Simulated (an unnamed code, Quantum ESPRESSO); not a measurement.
# From contact to tunnelling: vacuum gaps between two Pb(111) faces, part 2 of 4

Wanted: T at the Fermi level along a series, and its decay constant, for vacuum gaps between two Pb(111) faces.

Quantum ESPRESSO 7.5; plane-wave DFT, PBE, GBRV ultrasoft pseudopotentials; cross-check by the unnamed code with PAW datasets.

So far. Step 2 (Ground state, 3.5 Å): The run needed 8 iterations to bring the estimated error under 1e-07 Ry; the largest force on any atom, held or free, is 0.18 eV/Å.

### 3. The open system, 3.5 Å

Level of this step: transmission by pwcond, lead and junction from one cell; plane-wave DFT, PBE, GBRV ultrasoft pseudopotentials (Quantum ESPRESSO).

prefixt takes both regions from one run: the lead from 0 to bdl, the scattering region from bdl to bds (units of alat). ikind = 1 puts the same lead on both sides. The program's T_tot counts both spins in a run without spin; the tables below give T per spin.

The input, j0.cond.in:

```
&inputcond
  outdir = './out'
  prefixt = 'j0.scf'
  tran_file = 'j0.cond.dat'
  bdl = 2.4494897422
  bds = 9.9655076113
  ikind = 1
  ewind = 4.0
  epsproj = 1e-05
  nz1 = 7
  energy0 = 0.4
  denergy = -0.4
/
10
  0.00000000 0.00000000 0.01562500
  0.00000000 0.12500000 0.09375000
  0.00000000 0.25000000 0.09375000
  0.00000000 0.37500000 0.09375000
  0.00000000 0.50000000 0.04687500
  0.12500000 0.25000000 0.09375000
  0.12500000 0.37500000 0.18750000
  0.12500000 0.50000000 0.18750000
  0.25000000 0.50000000 0.09375000
  0.25000000 0.62500000 0.09375000
3
```

Started as:

```console
OMP_NUM_THREADS=1 mpirun -n 4 pwcond.x -in j0.cond.in > j0.cond.out
```

Output:

```text
[banner, memory and clock lines left out]
Program PWCOND v.7.5 starts

          URL

     ./out/j0.scf.save/

     IMPORTANT: XC functional enforced from input :
     Exchange-correlation= PBE
                           (   1   4   3   4   0   0   0)
     Any further DFT definition will be discarded
     Please, verify this is what you really want

     Check: negative core charge=   -0.000009

     negative rho (up, down):  1.973E-01 0.000E+00
     Reading collected, re-writing distributed wavefunctions

===== INPUT FILE containing all the regions =====

     GEOMETRY:

     lattice parameter (alat)  =       6.7213  a.u.
     the volume                =    2620.5088 (a.u.)^3
     the cross section         =      39.1232 (a.u.)^2
     l of the unit cell        =       9.9655 (alat)
     number of atoms/cell      =           12
     number of atomic types    =            1

     crystal axes: (cart. coord. in units of alat)
               a(1) = (  1.0000  0.0000  0.0000 )
               a(2) = (  0.5000  0.8660  0.0000 )
               a(3) = (  0.0000  0.0000  9.9655 )

   Cartesian axes

     site n.     atom                  positions (alat units)
          1        Pb     tau(  1)=(  0.0000  0.0000  9.9655  )
          2        Pb     tau(  2)=(  0.5000  0.2887  0.8165  )
          3        Pb     tau(  3)=(  1.0000  0.5774  1.6330  )
          4        Pb     tau(  4)=(  0.0000  0.0000  2.4495  )
          5        Pb     tau(  5)=(  0.5000  0.2887  3.2660  )
          6        Pb     tau(  6)=(  1.0000  0.5774  4.0825  )
          7        Pb     tau(  7)=(  0.0000  0.0000  5.0665  )
          8        Pb     tau(  8)=(  0.5000  0.2887  5.8830  )
          9        Pb     tau(  9)=(  1.0000  0.5774  6.6995  )
         10        Pb     tau( 10)=(  0.0000  0.0000  7.5160  )
         11        Pb     tau( 11)=(  0.5000  0.2887  8.3325  )
         12        Pb     tau( 12)=(  1.0000  0.5774  9.1490  )

     nr1s                      =           27
     nr2s                      =           27
     nr3s                      =          270
     nr1sx                     =           27
     nr2sx                     =           27
     nr3sx                     =          270
     nr1                       =           32
     nr2                       =           32
     nr3                       =          320
     nr1x                      =           32
     nr2x                      =           32
     nr3x                      =          320

 _______________________________
  Radii of nonlocal spheres:

     type       ibeta     ang. mom.          radius (alat units)
       Pb         1         0                    0.3458
       Pb         2         0                    0.3458
       Pb         3         1                    0.3458
       Pb         4         1                    0.3458
       Pb         5         2                    0.3458
       Pb         6         2                    0.3458
----- General information -----

--- T calc. with identical leads (ikind=1) ---

     nrx                       =           27
     nry                       =           27
     nz1                       =            7

     energy0               =         4.0E-01
     denergy               =        -4.0E-01
     nenergy               =          3
     ecut2d                =         4.0E+01
     ewind                 =         4.0E+00
     epsproj               =         1.0E-05

     number of k_|| points=   10
                       cryst. coord.
        k(    1) = (   0.0000000   0.0000000), wk =   0.0156250
        k(    2) = (   0.0000000   0.1250000), wk =   0.0937500
        k(    3) = (   0.0000000   0.2500000), wk =   0.0937500
        k(    4) = (   0.0000000   0.3750000), wk =   0.0937500
        k(    5) = (   0.0000000   0.5000000), wk =   0.0468750
        k(    6) = (   0.1250000   0.2500000), wk =   0.0937500
        k(    7) = (   0.1250000   0.3750000), wk =   0.1875000
        k(    8) = (   0.1250000   0.5000000), wk =   0.1875000
        k(    9) = (   0.2500000   0.5000000), wk =   0.0937500
        k(   10) = (   0.2500000   0.6250000), wk =   0.0937500
----- Information about left/right lead -----

     nocros                   =           18
     noins                    =           36
     norb                     =           72
     norbf                    =          180
     nrz                      =           66

      iorb      type   ibeta   ang. mom.   m       position (alat)
        1        1       1        0        1   taunew(   1)=(  0.0000  0.0000  0.0000)
        2        1       2        0        1   taunew(   2)=(  0.0000  0.0000  0.0000)
        3        1       3        1        1   taunew(   3)=(  0.0000  0.0000  0.0000)
        4        1       3        1        2   taunew(   4)=(  0.0000  0.0000  0.0000)
        5        1       3        1        3   taunew(   5)=(  0.0000  0.0000  0.0000)
        6        1       4        1        1   taunew(   6)=(  0.0000  0.0000  0.0000)
        7        1       4        1        2   taunew(   7)=(  0.0000  0.0000  0.0000)
        8        1       4        1        3   taunew(   8)=(  0.0000  0.0000  0.0000)
        9        1       5        2        1   taunew(   9)=(  0.0000  0.0000  0.0000)
       10        1       5        2        2   taunew(  10)=(  0.0000  0.0000  0.0000)
       11        1       5        2        3   taunew(  11)=(  0.0000  0.0000  0.0000)
       12        1       5        2        4   taunew(  12)=(  0.0000  0.0000  0.0000)
       13        1       5        2        5   taunew(  13)=(  0.0000  0.0000  0.0000)
       14        1       6        2        1   taunew(  14)=(  0.0000  0.0000  0.0000)
       15        1       6        2        2   taunew(  15)=(  0.0000  0.0000  0.0000)
       16        1       6        2        3   taunew(  16)=(  0.0000  0.0000  0.0000)
       17        1       6        2        4   taunew(  17)=(  0.0000  0.0000  0.0000)
       18        1       6        2        5   taunew(  18)=(  0.0000  0.0000  0.0000)
       19        1       1        0        1   taunew(  19)=(  0.5000  0.2887  0.8165)
       20        1       2        0        1   taunew(  20)=(  0.5000  0.2887  0.8165)
       21        1       3        1        1   taunew(  21)=(  0.5000  0.2887  0.8165)
       22        1       3        1        2   taunew(  22)=(  0.5000  0.2887  0.8165)
       23        1       3        1        3   taunew(  23)=(  0.5000  0.2887  0.8165)
       24        1       4        1        1   taunew(  24)=(  0.5000  0.2887  0.8165)
       25        1       4        1        2   taunew(  25)=(  0.5000  0.2887  0.8165)
[...]
139        1       5        2        5   taunew( 139)=(  0.5000  0.2887  5.8830)
      140        1       6        2        1   taunew( 140)=(  0.5000  0.2887  5.8830)
      141        1       6        2        2   taunew( 141)=(  0.5000  0.2887  5.8830)
      142        1       6        2        3   taunew( 142)=(  0.5000  0.2887  5.8830)
      143        1       6        2        4   taunew( 143)=(  0.5000  0.2887  5.8830)
      144        1       6        2        5   taunew( 144)=(  0.5000  0.2887  5.8830)
      145        1       1        0        1   taunew( 145)=(  1.0000  0.5774  6.6995)
      146        1       2        0        1   taunew( 146)=(  1.0000  0.5774  6.6995)
      147        1       3        1        1   taunew( 147)=(  1.0000  0.5774  6.6995)
      148        1       3        1        2   taunew( 148)=(  1.0000  0.5774  6.6995)
      149        1       3        1        3   taunew( 149)=(  1.0000  0.5774  6.6995)
      150        1       4        1        1   taunew( 150)=(  1.0000  0.5774  6.6995)
      151        1       4        1        2   taunew( 151)=(  1.0000  0.5774  6.6995)
      152        1       4        1        3   taunew( 152)=(  1.0000  0.5774  6.6995)
      153        1       5        2        1   taunew( 153)=(  1.0000  0.5774  6.6995)
      154        1       5        2        2   taunew( 154)=(  1.0000  0.5774  6.6995)
      155        1       5        2        3   taunew( 155)=(  1.0000  0.5774  6.6995)
      156        1       5        2        4   taunew( 156)=(  1.0000  0.5774  6.6995)
      157        1       5        2        5   taunew( 157)=(  1.0000  0.5774  6.6995)
      158        1       6        2        1   taunew( 158)=(  1.0000  0.5774  6.6995)
      159        1       6        2        2   taunew( 159)=(  1.0000  0.5774  6.6995)
      160        1       6        2        3   taunew( 160)=(  1.0000  0.5774  6.6995)
      161        1       6        2        4   taunew( 161)=(  1.0000  0.5774  6.6995)
      162        1       6        2        5   taunew( 162)=(  1.0000  0.5774  6.6995)
      163        1       1        0        1   taunew( 163)=(  0.0000  0.0000  7.5160)
      164        1       2        0        1   taunew( 164)=(  0.0000  0.0000  7.5160)
      165        1       3        1        1   taunew( 165)=(  0.0000  0.0000  7.5160)
      166        1       3        1        2   taunew( 166)=(  0.0000  0.0000  7.5160)
      167        1       3        1        3   taunew( 167)=(  0.0000  0.0000  7.5160)
      168        1       4        1        1   taunew( 168)=(  0.0000  0.0000  7.5160)
      169        1       4        1        2   taunew( 169)=(  0.0000  0.0000  7.5160)
      170        1       4        1        3   taunew( 170)=(  0.0000  0.0000  7.5160)
      171        1       5        2        1   taunew( 171)=(  0.0000  0.0000  7.5160)
      172        1       5        2        2   taunew( 172)=(  0.0000  0.0000  7.5160)
      173        1       5        2        3   taunew( 173)=(  0.0000  0.0000  7.5160)
      174        1       5        2        4   taunew( 174)=(  0.0000  0.0000  7.5160)
      175        1       5        2        5   taunew( 175)=(  0.0000  0.0000  7.5160)
      176        1       6        2        1   taunew( 176)=(  0.0000  0.0000  7.5160)
      177        1       6        2        2   taunew( 177)=(  0.0000  0.0000  7.5160)
      178        1       6        2        3   taunew( 178)=(  0.0000  0.0000  7.5160)
      179        1       6        2        4   taunew( 179)=(  0.0000  0.0000  7.5160)
      180        1       6        2        5   taunew( 180)=(  0.0000  0.0000  7.5160)
 ngper, shell number =          121          15
 ngper, n2d =          121         106
---  E-Ef =    0.4000000  k =    0.0000000   0.0000000
---  ie =          1  ik =          1
 Nchannels of the left tip =            1
 Right moving states:
   k1(2pi/a)   k2(2pi/a)   E-Ef (eV)
   0.2288408  -0.0000003   0.4000000
 Left moving states:
   k1(2pi/a)   k2(2pi/a)   E-Ef (eV)
  -0.2288408  -0.0000003   0.4000000

 to transmit
 Band j to band i transmissions and reflections:
    j         i     |T_ij|^2    |R_ij|^2

    1 -->     1     0.93222     0.06778
   Total T_j, R_j =    0.93222  0.06778

E-Ef(ev), T(x2 spins) =    0.4000000   1.8644431
---  E-Ef =    0.0000000  k =    0.0000000   0.0000000
---  ie =          2  ik =          1
 Nchannels of the left tip =            1
 Right moving states:
   k1(2pi/a)   k2(2pi/a)   E-Ef (eV)
   0.1849564  -0.0000003   0.0000000
 Left moving states:
   k1(2pi/a)   k2(2pi/a)   E-Ef (eV)
  -0.1849564  -0.0000003   0.0000000

 to transmit
 Band j to band i transmissions and reflections:
    j         i     |T_ij|^2    |R_ij|^2

    1 -->     1     0.93227     0.06773
   Total T_j, R_j =    0.93227  0.06773

E-Ef(ev), T(x2 spins) =    0.0000000   1.8645498
---  E-Ef =   -0.4000000  k =    0.0000000   0.0000000
---  ie =          3  ik =          1
 Nchannels of the left tip =            1
 Right moving states:
   k1(2pi/a)   k2(2pi/a)   E-Ef (eV)
   0.1400391  -0.0000003  -0.4000000
 Left moving states:
   k1(2pi/a)   k2(2pi/a)   E-Ef (eV)
  -0.1400391  -0.0000003  -0.4000000

 to transmit
 Band j to band i transmissions and reflections:
    j         i     |T_ij|^2    |R_ij|^2

    1 -->     1     0.93087     0.06913
   Total T_j, R_j =    0.93087  0.06913

E-Ef(ev), T(x2 spins) =   -0.4000000   1.8617374
 ngper, shell number =          121          63
 ngper, n2d =          121         107
[... further energies and points left out ...]
---  E-Ef =    0.4000000  k =    0.2500000   0.6250000
---  ie =          1  ik =         10
 Nchannels of the left tip =            1
 Right moving states:
   k1(2pi/a)   k2(2pi/a)   E-Ef (eV)
   0.2141592  -0.0000001   0.4000000
 Left moving states:
   k1(2pi/a)   k2(2pi/a)   E-Ef (eV)
  -0.2141592  -0.0000001   0.4000000

 to transmit
 Band j to band i transmissions and reflections:
    j         i     |T_ij|^2    |R_ij|^2

    1 -->     1     0.82316     0.17684
   Total T_j, R_j =    0.82316  0.17684

E-Ef(ev), T(x2 spins) =    0.4000000   1.6463122
---  E-Ef =    0.0000000  k =    0.2500000   0.6250000
---  ie =          2  ik =         10
 Nchannels of the left tip =            1
 Right moving states:
   k1(2pi/a)   k2(2pi/a)   E-Ef (eV)
   0.1172958  -0.0000001   0.0000000
 Left moving states:
   k1(2pi/a)   k2(2pi/a)   E-Ef (eV)
  -0.1172958  -0.0000001   0.0000000

 to transmit
 Band j to band i transmissions and reflections:
    j         i     |T_ij|^2    |R_ij|^2

    1 -->     1     0.75979     0.24021
   Total T_j, R_j =    0.75979  0.24021

E-Ef(ev), T(x2 spins) =    0.0000000   1.5195847
---  E-Ef =   -0.4000000  k =    0.2500000   0.6250000
---  ie =          3  ik =         10
 Nchannels of the left tip =            3
 Right moving states:
   k1(2pi/a)   k2(2pi/a)   E-Ef (eV)
   0.0131594  -0.0000001  -0.4000000
   0.4329718   0.0000001  -0.4000000
   0.4863982  -0.0000002  -0.4000000
 Left moving states:
   k1(2pi/a)   k2(2pi/a)   E-Ef (eV)
  -0.0131594  -0.0000001  -0.4000000
  -0.4329718   0.0000001  -0.4000000
  -0.4863982  -0.0000002  -0.4000000

 to transmit
 Band j to band i transmissions and reflections:
    j         i     |T_ij|^2    |R_ij|^2

    1 -->     1     0.27133     0.22184
    1 -->     2     0.08653     0.18888
    1 -->     3     0.08466     0.14676
   Total T_j, R_j =    0.44252  0.55748

    2 -->     1     0.09153     0.18888
    2 -->     2     0.18325     0.03202
    2 -->     3     0.06380     0.44052
   Total T_j, R_j =    0.33858  0.66142

    3 -->     1     0.07798     0.14676
    3 -->     2     0.07028     0.44052
    3 -->     3     0.13495     0.12951
   Total T_j, R_j =    0.28321  0.71679

E-Ef(ev), T(x2 spins) =   -0.4000000   2.1286185
   T_tot     0.40000      0.23262E+01
   T_tot     0.00000      0.19611E+01
   T_tot    -0.40000      0.19512E+01

Note: The following floating-point exceptions are signalling: IEEE_UNDERFLOW_FLAG
Note: The following floating-point exceptions are signalling: IEEE_UNDERFLOW_FLAG
Note: The following floating-point exceptions are signalling: IEEE_UNDERFLOW_FLAG
Note: The following floating-point exceptions are signalling: IEEE_UNDERFLOW_FLAG
```

Numbers from this step:

* lead channels at the Fermi level, one spin: 1.234
* transmission at the Fermi level, one spin: 0.9806
* conductance: 0.9806 G₀

Per spin; mean over the k mesh across the current. Table of open channels, zone mean by energy, zero at the Fermi level:

| energy (eV) | open channels, zone mean |
| --- | --- |
| -0.400 | 1.42 |
| 0.000 | 1.23 |
| 0.400 | 1.52 |

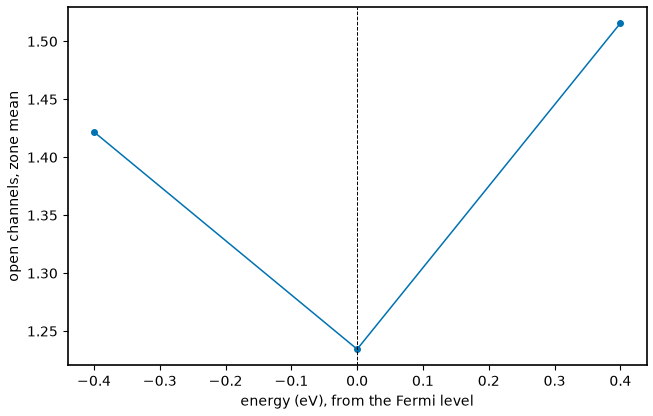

Open channels, zone mean, plotted against energy.

Per spin; mean over the k mesh across the current. Table of transmission, zone mean by energy, zero at the Fermi level:

| energy (eV) | transmission, zone mean |
| --- | --- |
| -0.400 | 0.976 |
| 0.000 | 0.981 |
| 0.400 | 1.16 |

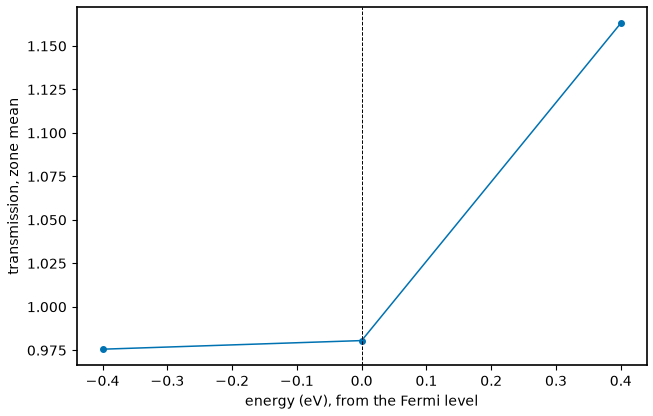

Transmission, zone mean, plotted against energy.

At 0.000 eV; k in fractions of b1, b2. Transmission by k point:

| k1 | k2 | weight | t | channels |
| --- | --- | --- | --- | --- |
| 0 | 0 | 0.01562 | 0.9323 | 1 |
| 0 | 0.125 | 0.09375 | 0.9388 | 1 |
| 0 | 0.25 | 0.09375 | 0.9628 | 2 |
| 0 | 0.375 | 0.09375 | 0.9574 | 1 |
| 0 | 0.5 | 0.04688 | 0 | 0 |
| 0.125 | 0.25 | 0.09375 | 0.9655 | 1 |
| 0.125 | 0.375 | 0.1875 | 1.619 | 2 |
| 0.125 | 0.5 | 0.1875 | 0.9006 | 1 |
| 0.25 | 0.5 | 0.09375 | 0.6806 | 1 |
| 0.25 | 0.625 | 0.09375 | 0.7598 | 1 |

(Continued in part 3 of 4.)

[Logs are printed without paths, hosts, clocks, repeated set-up lines and the standing remarks that a program may print on its own settings, such as how far it seeks lower states.]

[Hosts, paths, dates, database ids (printed as entryN), source tags and the programs' standing remarks are cut or masked in the printed files.]

[Maps of the electrostatic potential energy from the unnamed code leave out the sawtooth potential of an applied field or a dipole correction, so their vacuum need not be flat; planar profiles and work functions include it.]
